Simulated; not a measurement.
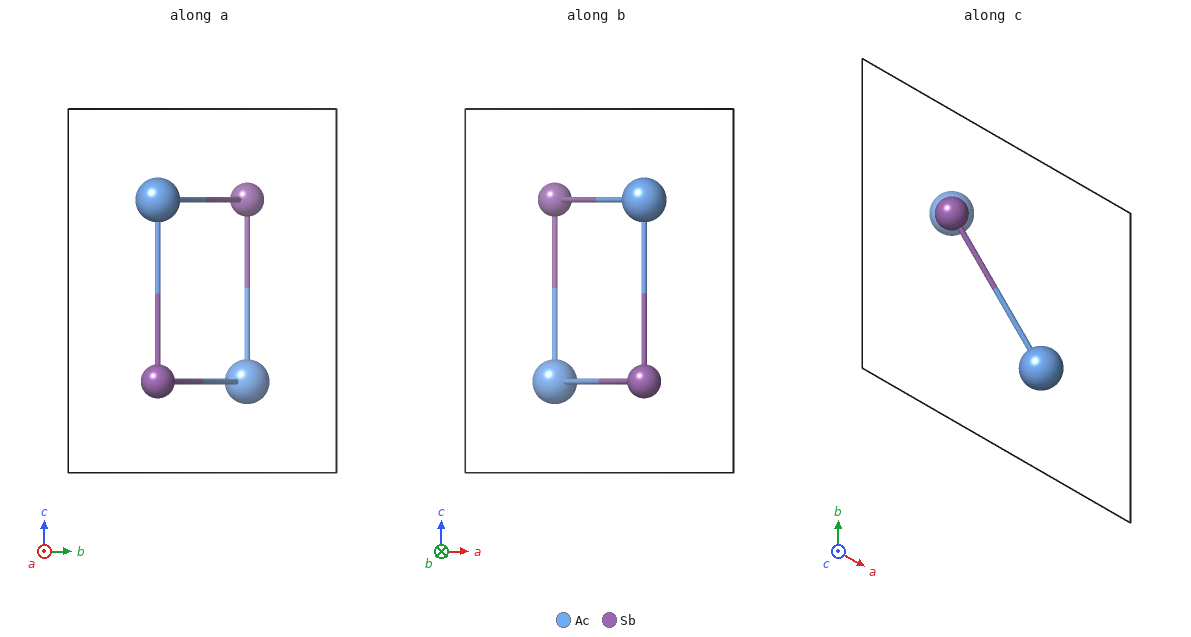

Crystal structure, ball-and-stick style, seen along the a axis, along the b axis and along the c axis. The box is the unit cell; atoms on or close to its faces, edges and corners are drawn wherever they repeat.

Lattice parameters: a = 5.917 Å, b = 5.917 Å, c = 6.950 Å, α = 90.00°, β = 90.00°, γ = 120.00°. Put a along x and b in the xy plane.

### Record the structure as a POSCAR file, with free fractional coordinates to two decimals.

```
Ac Sb
1.0
     5.917    0.000    0.000
    -2.959    5.125    0.000
     0.000    0.000    6.950
Ac Sb
2 2
Direct
  0.33 0.67 0.25
  0.67 0.33 0.75
  0.67 0.33 0.25
  0.33 0.67 0.75
```

Starting structure: a structure type filled with these elements by a generator (whether the compound takes this form wasn't checked). It was relaxed with DFT PBE, scalar-relativistic, plane waves, PAW under a constraint or pressure on the cell, so some stress remains.

Run time: the PBE fixed-volume relaxation behind this (4 atoms in its input) took 59 s on 2 threads (processor not recorded). The program was a development build.
